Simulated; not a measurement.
# MoS₃: zone-centre modes as displacements

MoS₃, cubic, space group Pm3̄m (No. 221), a = 4.644 Å. The arrows show how the atoms move in two of the vibrations at the zone centre; half a period later all arrows turn round. Modes computed with PBEsol by linear response (a plane-wave cutoff of 980 eV and 8 × 8 × 8 k-points).

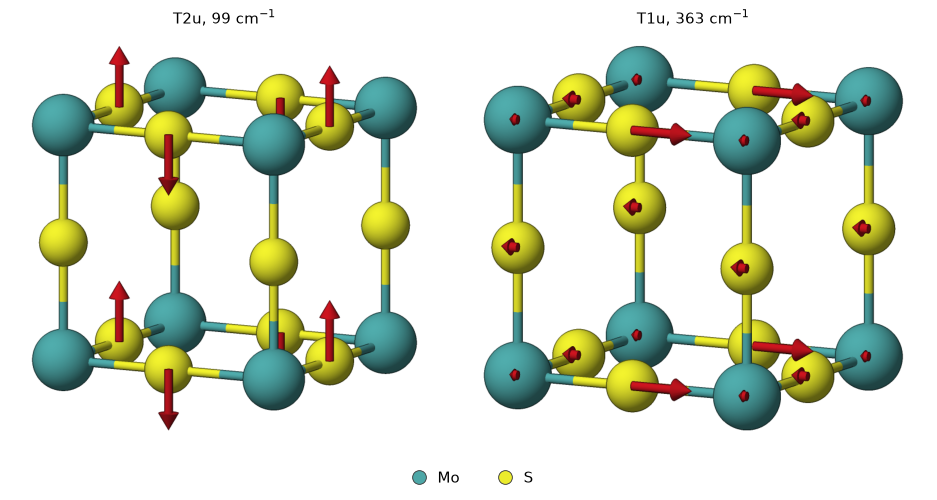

- The T2u mode at 99 cm⁻¹ is threefold, so the motion can also point elsewhere; in it the Mo atom stays at rest and the S atoms move.
- The T1u mode at 363 cm⁻¹ is threefold, so the motion can also point elsewhere; in it S has 95 % of the kinetic energy.

This is a hypothetical crystal: its structure was drawn up for calculations, not measured.

The run (DFPT phonons, PBEsol, MoS3, 4 atoms, k-mesh 8×8×8, cutoff 979.6 eV) took 68 s on 4 threads of Arm Neoverse V2, shared host.
